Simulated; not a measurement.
# GaAs4: one candidate of a structure search, part 3 of 3

Aim: relax a trial structure of GaAs4 and see where it ends.

DFT PBE, scalar-relativistic, plane waves, PAW.

## (4) Relaxation on the finer mesh

The end of the coarse run is made exact in the group found at a tolerance of 0.06 Å and reduced to its primitive cell.

File input.yaml:

```yaml
crystal:
  lattice:
    - [5.5862005946, 0.0, 0.0]
    - [-2.7931002973, 4.8377916255, 0.0]
    - [0.0, 0.0, 5.3065303882]
  atoms:
    - { symbol: Ga, position: [0.0, 0.0, 0.0] }
    - { symbol: As, position: [0.5, 0.0, 0.5] }
    - { symbol: As, position: [0.0, 0.5, 0.5] }
    - { symbol: As, position: [0.5, 0.5, 0.5] }
    - { symbol: As, position: [0.0, 0.0, 0.5] }
basis:
  ecutwfc: 420
kpoints:
  mp_grid: { grid: [12, 12, 8] }
hamiltonian:
  xc: pbe
scf:
  occupations: { method: gaussian, width: 0.1 }
output:
  forces: true
  stress: true
  eigenvalues: true
  write_density: true
  write_potential: true
  elf: true
  volumetric_format: npy
relax:
  adjacent_minimum: "off"
  f_tol: 0.01
  max_steps: 80
  cell: { stress_tol: 0.05 }
```

Started as:

```console
$ dft run input.yaml --threads 1 --pin off --max-ram 2560MiB --backend cpu --events-out ev --progress --plain --runs-dir out
```

Log:

```text
Warning: RAYON_NUM_THREADS=1 ignored (pool sized by the plan → 1); use --threads N
Engine: dft, x86_64-unknown-linux-gnu
Pseudopotentials: kind: paw
Pseudopotential: Ga, paw, valence charge 13, recommended cutoff 420 eV (normal), Ga.paw
Pseudopotential: As, paw, valence charge 15, recommended cutoff 420 eV (normal), As.paw
Functional definition: PBE
  parameter kappa = 0.804
  parameter beta = 0.06672455060314922
  exchange = pbe_x(kappa = kappa, mu = beta*pi^2/3)
  correlation = pbe_c(beta = beta)
Crystal: 5 atoms, lattice volume = 143.408 Å³
Basis set: ecut = 420 eV, 2813 PW (Γ), exchange–correlation on 80×80×72 points (8 copies of the dense FFT grid, shifted against one another)
Bands: 44, of which v1, the nominal top of the filled ones, is band 37 counted from 1 (36 counted from 0)
Symmetry: 24 space group operations
Space group: P6/mmm (ITA 191), of the structure as read, at distance tolerance 5.2e-5 Å
k-points: 95 of 1152
Non-local potential: Ga, projectors of the file, l = 0: 2, l = 1: 2, l = 2: 3, l = 3: 1
Non-local potential: As, projectors of the file, l = 0: 2, l = 1: 2, l = 2: 3, l = 3: 1
PAW form: soft (Blöchl's): semilocal exchange-correlation on the pseudo side does not see the compensation charge
PAW one-centre angular grid: Ga, 590 points (default); XC on 64 Gauss nodes
PAW one-centre angular grid: As, 590 points (default); XC on 64 Gauss nodes
Initial density: superposition of atomic densities (neutral atoms: chi_scale 0, normalization atom), corrected by the library's trained network
Initial wavefunctions: pseudopotential atomic-orbital guess
Functional: x = pbe(κ = 0.804, μ = 0.2195149727645171), c = pbe(β = 0.06672455060314922)
SCF iter   1: F=—  HF=-23204.516199 eV  |F-HF|=—  |Δ(HF+E_count)|=         —  Δρ=2.80e-3  dr2=4.75e-2  ethr=1.77e-3  ⟨swp⟩=5.9  Hψ=14956  notcnv=0
preconditioner: auto → LDOS  [metal: Δε(μ)=0.007 eV  Ē_g=11.028 eV  σ=0.100 eV  W_gap=0.04  n_scr=28 (ndim 8)  ℏωp=17.8 eV  f_vac=0.191  D(μ)=3.89/eV (n_scr^D=20)  β→1.0]
SCF iter   2: F=—  HF=-23204.508740 eV  |F-HF|=—  |Δ(HF+E_count)|=   7.46e-3  Δρ=1.45e-3  dr2=2.74e-3  ethr=6.50e-5  ⟨swp⟩=2.0  Hψ=6091  notcnv=0  defer=71
SCF iter   3: F=—  HF=-23204.509160 eV  |F-HF|=—  |Δ(HF+E_count)|=   4.20e-4  Δρ=7.71e-4  dr2=1.01e-3  ethr=3.75e-6  ⟨swp⟩=2.0  Hψ=7481  notcnv=0  defer=71
SCF iter   4: F=—  HF=-23204.508625 eV  |F-HF|=—  |Δ(HF+E_count)|=   5.35e-4  Δρ=3.66e-4  dr2=1.36e-4  ethr=1.39e-6  ⟨swp⟩=2.0  Hψ=7457  notcnv=0  defer=71
SCF iter   5: F=—  HF=-23204.508509 eV  |F-HF|=—  |Δ(HF+E_count)|=   1.16e-4  Δρ=5.43e-5  dr2=6.86e-6  ethr=1.86e-7  ⟨swp⟩=2.0  Hψ=5448  notcnv=0  defer=71
SCF iter   6: F=—  HF=-23204.508528 eV  |F-HF|=—  |Δ(HF+E_count)|=   1.90e-5  Δρ=2.19e-5  dr2=9.57e-7  ethr=9.40e-9  ⟨swp⟩=2.0  Hψ=7490  notcnv=0  defer=71
SCF iter   7: F=-23204.508529 eV  HF=-23204.508529 eV  |F-HF|=9.21e-9  |Δ(HF+E_count)|=   9.54e-7  Δρ=4.23e-6  dr2=2.78e-8  ethr=1.37e-10  ⟨swp⟩=11.2  Hψ=29806  notcnv=0
SCF 1 converged in 7 iterations: F = -23204.508529 eV  dr2 = 2.78e-8
relax step   1: F+E_penalty+E_count = -23204.50852875 eV  Δ(F+E_penalty+E_count) = +0.000e0 eV  max|allowed force component| = 1.178e-29 eV/Å  Δτ_max = 0.0000 Å  P = -0.041 GPa  Ω = 143.408 Å³  (7 SCF iters, dr2 threshold 1.00e-7 eV, accepted)
Crystal: 5 atoms, lattice volume = 142.963 Å³
Basis set: ecut = 420 eV, 2801 PW (Γ), exchange–correlation on 80×80×72 points (8 copies of the dense FFT grid, shifted against one another)
Initial density: handed on by an earlier stage of this run
Initial wavefunctions: those handed on with the density
iter 1 solved again at ethr=1.94e-6 eV; its pass at ethr=3.10e-3 eV (dr2=1.42e-3 eV) is discarded
SCF iter   1: F=—  HF=-23204.524071 eV  |F-HF|=—  |Δ(HF+E_count)|=         —  Δρ=7.30e-4  dr2=1.40e-3  ethr=1.94e-6  ⟨swp⟩=2.7  Hψ=21817  notcnv=0
preconditioner: auto → LDOS  [metal: Δε(μ)=0.015 eV  Ē_g=10.966 eV  σ=0.100 eV  W_gap=0.08  n_scr=28 (ndim 8)  ℏωp=17.8 eV  f_vac=0.182  D(μ)=4.20/eV (n_scr^D=26)  β→1.0]
SCF iter   2: F=—  HF=-23204.523796 eV  |F-HF|=—  |Δ(HF+E_count)|=   2.75e-4  Δρ=3.07e-4  dr2=1.28e-4  ethr=1.92e-6  ⟨swp⟩=2.0  Hψ=5742  notcnv=0
SCF iter   3: F=—  HF=-23204.523835 eV  |F-HF|=—  |Δ(HF+E_count)|=   3.91e-5  Δρ=2.59e-4  dr2=6.91e-5  ethr=1.76e-7  ⟨swp⟩=2.0  Hψ=7142  notcnv=0
SCF iter   4: F=—  HF=-23204.523769 eV  |F-HF|=—  |Δ(HF+E_count)|=   6.61e-5  Δρ=5.46e-5  dr2=7.56e-6  ethr=9.46e-8  ⟨swp⟩=2.1  Hψ=5856  notcnv=0
SCF iter   5: F=-23204.523768 eV  HF=-23204.523768 eV  |F-HF|=8.29e-8  |Δ(HF+E_count)|=   5.99e-7  Δρ=1.05e-5  dr2=1.46e-7  ethr=6.85e-10  ⟨swp⟩=7.7  Hψ=29012  notcnv=0
the search or the solves at the SCF's close seem to have found levels that the self-consistency loop had missed (the run counts 1). By its estimate they hold under 1e-12 electrons; where the run keeps them, the occupations were computed again with them
SCF 2 converged in 5 iterations: F = -23204.523768 eV  dr2 = 1.46e-7
relax step   2: F+E_penalty+E_count = -23204.52376795 eV  Δ(F+E_penalty+E_count) = -1.524e-2 eV  max|allowed force component| = 6.475e-31 eV/Å  Δτ_max = 0.0000 Å  P = -0.373 GPa  Ω = 142.963 Å³  energy of the carried Pulay correction = +4.656e-5 eV  (5 SCF iters, dr2 threshold 5.00e-7 eV, accepted)
Crystal: 5 atoms, lattice volume = 138.103 Å³
Basis set: ecut = 420 eV, 2693 PW (Γ), exchange–correlation on 80×80×72 points (8 copies of the dense FFT grid, shifted against one another)
iter 1 solved again at ethr=2.59e-5 eV; its pass at ethr=3.10e-3 eV (dr2=1.89e-2 eV) is discarded
SCF iter   1: F=—  HF=-23204.522332 eV  |F-HF|=—  |Δ(HF+E_count)|=         —  Δρ=2.13e-3  dr2=1.90e-2  ethr=2.59e-5  ⟨swp⟩=1.2  Hψ=22847  notcnv=0
preconditioner: auto → LDOS  [metal: Δε(μ)=0.011 eV  Ē_g=11.045 eV  σ=0.100 eV  W_gap=0.06  n_scr=26 (ndim 8)  ℏωp=18.2 eV  f_vac=0.168  D(μ)=3.92/eV (n_scr^D=26)  β→1.0]
SCF iter   2: F=—  HF=-23204.517395 eV  |F-HF|=—  |Δ(HF+E_count)|=   4.94e-3  Δρ=5.69e-4  dr2=6.31e-4  ethr=2.59e-5  ⟨swp⟩=2.0  Hψ=5061  notcnv=0
SCF iter   3: F=—  HF=-23204.517346 eV  |F-HF|=—  |Δ(HF+E_count)|=   4.89e-5  Δρ=2.77e-4  dr2=1.47e-4  ethr=8.64e-7  ⟨swp⟩=2.0  Hψ=7636  notcnv=0
SCF iter   4: F=—  HF=-23204.517304 eV  |F-HF|=—  |Δ(HF+E_count)|=   4.19e-5  Δρ=1.83e-4  dr2=3.39e-5  ethr=2.02e-7  ⟨swp⟩=3.0  Hψ=8074  notcnv=0
SCF iter   5: F=—  HF=-23204.517275 eV  |F-HF|=—  |Δ(HF+E_count)|=   2.89e-5  Δρ=2.35e-5  dr2=8.63e-7  ethr=4.65e-8  ⟨swp⟩=3.0  Hψ=5965  notcnv=0
SCF iter   6: F=-23204.517275 eV  HF=-23204.517275 eV  |F-HF|=3.91e-8  |Δ(HF+E_count)|=   1.74e-8  Δρ=1.05e-5  dr2=1.88e-7  ethr=6.85e-10  ⟨swp⟩=11.4  Hψ=39103  notcnv=0
SCF 3 converged in 6 iterations: F = -23204.517275 eV  dr2 = 1.88e-7
  Residual-converged pass: ⟨swp⟩=1.0  Hψ=4560  notcnv=0  max |occ|·‖R‖ = 7.0e-9 eV (tolerance 1.0e-8 eV)  dr2=1.88e-7  dr2_onsite=4.61e-8  max |Δocc| = 2.3e-11
relax step   3: F+E_penalty+E_count = -23204.51727544 eV  Δ(F+E_penalty+E_count) = +6.493e-3 eV  max|allowed force component| = 3.524e-30 eV/Å  Δτ_max = 0.0000 Å  P = +0.436 GPa  Ω = 138.103 Å³  energy of the carried Pulay correction = +6.116e-4 eV  (6 SCF iters, dr2 threshold 5.00e-7 eV, rejected (line search))
[... 14 lines left out ...]
relax step   4: F+E_penalty+E_count = -23204.53012846 eV  Δ(F+E_penalty+E_count) = -6.361e-3 eV  max|allowed force component| = 1.693e-29 eV/Å  Δτ_max = 0.0000 Å  P = -0.036 GPa  Ω = 140.990 Å³  energy of the carried Pulay correction = +2.744e-4 eV  (9 SCF iters, accepted)
[... 9 lines left out ...]
relax step   5: F+E_penalty+E_count = -23204.53048267 eV  Δ(F+E_penalty+E_count) = -3.542e-4 eV  max|allowed force component| = 1.367e-29 eV/Å  Δτ_max = 0.0000 Å  P = -0.008 GPa  Ω = 140.675 Å³  energy of the carried Pulay correction = +3.106e-4 eV  (5 SCF iters, dr2 threshold 1.12e-7 eV, accepted)
Initial wavefunctions: pseudopotential atomic-orbital guess (no wavefunctions were taken with the density)
iter 1 solved again at ethr=4.73e-8 eV; its pass at ethr=3.10e-3 eV (dr2=3.46e-5 eV) is discarded
SCF iter   1: F=—  HF=-23204.529864 eV  |F-HF|=—  |Δ(HF+E_count)|=         —  Δρ=7.37e-5  dr2=2.41e-7  ethr=4.73e-8  ⟨swp⟩=3.1  Hψ=25127  notcnv=0
preconditioner: auto → LDOS  [metal: Δε(μ)=0.002 eV  Ē_g=10.999 eV  σ=0.100 eV  W_gap=0.01  n_scr=28 (ndim 8)  ℏωp=18.0 eV  f_vac=0.177  D(μ)=3.98/eV (n_scr^D=26)  β→1.0]
SCF iter   2: F=—  HF=-23204.530190 eV  |F-HF|=—  |Δ(HF+E_count)|=   3.26e-4  Δρ=1.02e-5  dr2=9.88e-8  ethr=3.30e-10  ⟨swp⟩=2.6  Hψ=7792  notcnv=0
SCF iter   3: F=—  HF=-23204.530189 eV  |F-HF|=—  |Δ(HF+E_count)|=   1.01e-6  Δρ=6.20e-6  dr2=2.27e-8  ethr=1.35e-10  ⟨swp⟩=2.0  Hψ=7654  notcnv=0
SCF iter   4: F=—  HF=-23204.530190 eV  |F-HF|=—  |Δ(HF+E_count)|=   7.64e-7  Δρ=1.32e-6  dr2=9.98e-10  ethr=3.11e-11  ⟨swp⟩=2.0  Hψ=5705  notcnv=0
SCF iter   5: F=—  HF=-23204.530190 eV  |F-HF|=—  |Δ(HF+E_count)|=   6.63e-8  Δρ=4.39e-7  dr2=4.76e-10  ethr=1.37e-12  ⟨swp⟩=2.0  Hψ=7646  notcnv=0
SCF iter   6: F=-23204.530190 eV  HF=-23204.530190 eV  |F-HF|=2.91e-11  |Δ(HF+E_count)|=   1.94e-9  Δρ=1.08e-7  dr2=4.40e-11  ethr=1.00e-12  ⟨swp⟩=4.7  Hψ=18289  notcnv=0
SCF 6 converged in 6 iterations: F = -23204.530190 eV  dr2 = 4.40e-11
relax step   6: F+E_penalty+E_count = -23204.53019013 eV  Δ(F+E_penalty+E_count) = +2.925e-4 eV  max|allowed force component| = 1.352e-29 eV/Å  Δτ_max = 0.0000 Å  P = -0.008 GPa  Ω = 140.675 Å³  stress off target by 1.29e-2 GPa  SCF on the basis re-selected at this cell (its energy is not comparable with the rows above)  (6 SCF iters)
basis re-selected at this cell: Δ(F+E_penalty+E_count) = +2.925e-4 eV, ΔP = -0.000 GPa vs the last step (what re-selecting the basis moved, of the pressure what is left beyond the Pulay correction that the steps carried, after the strain that the cell walked since its last selection, with what the two solves' SCF thresholds leave and, on support functions, any second-order correction that the steps lacked; it is no measure of the basis error at this ecutwfc). This SCF's stress stands 1.29e-2 GPa from its target on what of the cell is left free (relax.cell.stress_tol is 5.00e-2 GPa) and its largest allowed force component is 1.35e-29 eV/Å (relax.f_tol is 1.00e-2 eV/Å): within both
SCF converged after 6 iterations
Free energy (F): -23204.530190 eV
Harris-Foulkes:  -23204.530190 eV  (|F-HF|=2.91e-11)
Internal energy: -23204.510307 eV  (E = F + TS)
E sigma→0 (E₀):  -23204.520248 eV
Entropy (-TS):   -0.019883 eV (-3.977 meV/atom)
Fermi energy:    6.580471 eV
--- Per-component energies (eV) ---
  E_band       = -1239.485756
  E_kinetic    = 519.353669
  E_local      = -11127.115405  (includes V_loc(G=0)·N_el)
  E_nonlocal   = -2263.083485
  E_hartree    = 5734.965638
  E_xc         = -383.642125
  E_vxc        = -370.965727  (∫ρ·V_xc dr)
  E_paw        = -9320.162801  (= ΣΔE_a)
  E_vpaw       = 532.393548  (= ΣTr[D̂ρ^β])
  E_aug_tail   = -0.000072  (compensation charges beyond the density's cutoff)
  E_ewald      = -6364.825727
  E_smearing   = -0.019883  (= −TS)
  E_closure    = 0.000000  (closes the sum)
  Σ components = -23204.530190   (vs F -23204.530190, Δ=0.00e0)
--- Forces (eV/Å), atoms counted from 1 ---
  atom   1  Ga     0.00000000    -0.00000000     0.00000000
  atom   2  As     0.00000000     0.00000000     0.00000000
  atom   3  As     0.00000000     0.00000000     0.00000000
  atom   4  As     0.00000000    -0.00000000     0.00000000
  atom   5  As    -0.00000000     0.00000000     0.00000000
  max |Σ_I F_I| component: 1.71e-29 eV/Å
--- Stress (GPa, compression-positive) ---
       -0.006082      -0.000000       0.000000
       -0.000000      -0.006082       0.000000
        0.000000       0.000000      -0.012910
  P = ⅓ Tr σ = -0.0084 GPa (-0.084 kbar)
--- Band table (eV; the first three rows and the last of 95) ---
  k-point 0: bands = ["-29.5878", "-29.5878", "-29.5638", "-29.5567", "-29.5567", "-29.3906", "-29.3906", "-29.3901", "-29.3456", "-29.3456", "-29.3217", "-29.2957", "-29.2957", "-29.2922", "-29.2850", "-29.2801", "-29.2677", "-29.2677", "-29.2471", "-29.2471", "-8.6883", "-8.6226", "-8.6226", "-8.5624", "-8.5624", "-7.2948", "-3.0579", "-2.3711", "-2.3711", "0.6848", "0.6848", "1.0476", "1.9582", "2.5075", "5.5413", "7.2553", "7.2553", "9.0916", "9.0916", "10.1253", "10.2667", "10.2667", "10.9600", "11.6455"]
  k-point 1: bands = ["-29.5878", "-29.5878", "-29.5637", "-29.5567", "-29.5567", "-29.3906", "-29.3906", "-29.3901", "-29.3456", "-29.3456", "-29.3217", "-29.2957", "-29.2957", "-29.2922", "-29.2850", "-29.2800", "-29.2677", "-29.2677", "-29.2471", "-29.2471", "-8.6768", "-8.6226", "-8.6226", "-8.5629", "-8.5629", "-7.2945", "-3.0446", "-2.3674", "-2.3674", "0.7028", "0.7028", "1.0523", "1.1155", "3.4896", "5.5278", "7.1796", "7.1796", "8.8004", "8.8004", "10.1286", "10.1429", "10.1429", "11.2946", "12.2801"]
  k-point 2: bands = ["-29.5878", "-29.5878", "-29.5635", "-29.5567", "-29.5567", "-29.3906", "-29.3906", "-29.3901", "-29.3456", "-29.3456", "-29.3217", "-29.2957", "-29.2957", "-29.2922", "-29.2850", "-29.2800", "-29.2677", "-29.2677", "-29.2471", "-29.2471", "-8.6487", "-8.6225", "-8.6225", "-8.5642", "-8.5642", "-7.2940", "-3.0089", "-2.3583", "-2.3583", "0.2868", "0.7473", "0.7473", "1.0638", "4.3858", "5.9298", "7.0090", "7.0090", "8.2511", "8.2511", "10.0714", "10.0714", "10.1365", "11.9346", "12.2011"]
  k-point 94: bands = ["-29.5834", "-29.5834", "-29.5601", "-29.5563", "-29.5563", "-29.3857", "-29.3716", "-29.3716", "-29.3540", "-29.3540", "-29.3516", "-29.2946", "-29.2908", "-29.2908", "-29.2797", "-29.2797", "-29.2694", "-29.2655", "-29.2655", "-29.2510", "-8.6221", "-8.6221", "-8.6076", "-8.5677", "-8.5677", "-5.6617", "-5.1108", "-5.1108", "-1.5285", "-0.1018", "3.0076", "3.0076", "4.0748", "4.0748", "6.4546", "6.6185", "6.6185", "7.0920", "8.8361", "8.8361", "8.9132", "9.0490", "9.4110", "9.4110"]
--- Relaxed structure (5 steps of the walk, 4 accepted, 1 SCFs on fresh bases) ---
  F+E_penalty+E_count = -23204.53019013 eV   max|allowed force component| = 1.352e-29 eV/Å   (the final SCF, on the basis selected at the relaxed cell)
  cell:  # Å, volume = 140.6746 Å³
    - [5.613402310579789, 0.0, -2.038283618555776e-33]
    - [-2.8067011552898946, 4.861349002624363, 9.004725391073351e-34]
    - [-1.545736232037428e-33, -1.3016726164525711e-34, 5.155049380983136]
  atoms:
    - { symbol: Ga, position: [1.6665053702233322e-35, -3.732197379760754e-36, -1.3799122226841982e-35] }
    - { symbol: As, position: [0.5, 2.2393184278564514e-35, 0.5000000000000001] }
    - { symbol: As, position: [5.551115123125783e-17, 0.5000000000000001, 0.5000000000000001] }
    - { symbol: As, position: [0.5, 0.5000000000000001, 0.5000000000000001] }
    - { symbol: As, position: [-1.4701344404611673e-35, 2.4881315865071678e-36, 0.5000000000000001] }
```

Wall time 7.5 min (1 thread of Intel Xeon at 2.50GHz (Skylake/Cascade Lake), shared host); peak memory 0.73 GiB.

The steps of the relaxation:

```
step  E - E(step 1) (eV/cell)  largest force component (eV/Å)  pressure (GPa)  volume (Å³)
   1                   0.0000                          0.0000           -0.04       143.41
   2                  -0.0152                          0.0000           -0.37       142.96
   3                  -0.0087                          0.0000            0.44       138.10
   4                  -0.0216                          0.0000           -0.04       140.99
   5                  -0.0220                          0.0000           -0.01       140.67
   6                  -0.0217                          0.0000           -0.01       140.67
```

Step 1 is the start. Step 6 repeats the geometry before it on a plane-wave basis chosen anew for that cell, so its energy need not be comparable with the rows above. Step 3 was tried and not accepted.

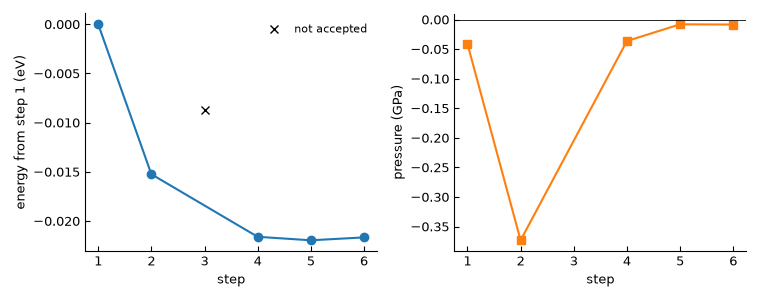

Energy and pressure along the relaxation.

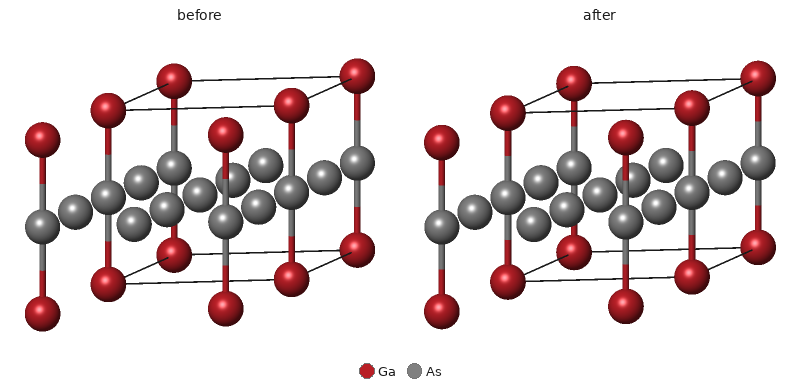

Before and after, at one scale.

|  | before | after | change |
| --- | --- | --- | --- |
| a (Å) | 5.586 | 5.613 | +0.5 % |
| b (Å) | 5.586 | 5.613 | +0.5 % |
| c (Å) | 5.307 | 5.155 | -2.9 % |
| volume (Å³/atom) | 28.68 | 28.13 | -1.9 % |
| shortest distance (Å) | 2.653 | 2.578 | -2.9 % |
| space group (0.01 Å) | P6/mmm | P6/mmm | same |

The run keeps the 24 symmetry operations of the start, so it could not have lowered the symmetry.

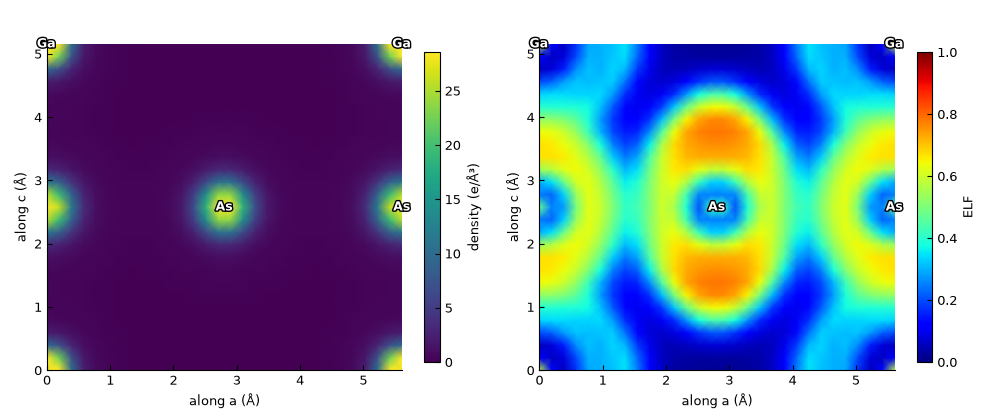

Density (left) and ELF (right) in a lattice plane of the grid's cell (edges 5.61 and 5.16 Å, at 0.000 of the third edge), which holds Ga and As. Only atoms in the plane are labelled; the density scale stops at 28.55 e/Å³. Both are smooth fields of the valence electrons: close to the nuclei they are not physical.

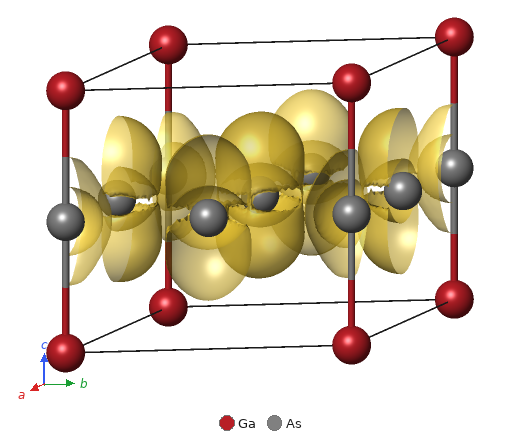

Surface of ELF = 0.61, drawn in one cell.

Outside the cores ELF peaks at 0.78 beside As, off the lines to its neighbours, 1.2 Å from As; 0.67 in the shell around As, 0.8 Å from As.

## (5) What came out

What follows sums up all 3 parts. Changes of volume or cell count from the first structure of part 1.

| quantity | value |
| --- | --- |
| symmetry at the end (tolerance 0.05 Å) | space group P6/mmm (No. 191) |
| conventional cell | a = 5.613 Å, b = 5.613 Å, c = 5.155 Å, α = 90.00°, β = 90.00°, γ = 120.00° |
| volume | 28.13 Å³/atom |
| energy over the elements | +0.61 eV/atom |
| gap on the mesh | none (metal) |

What this shows: The space group P6/mmm (No. 191) is kept, and the volume per atom grows by 5.0 % from the first guess. The formation energy is positive, so the separate elements lie lower. No finished test with a distortion of lower symmetry is shown, so the end may be a saddle point.
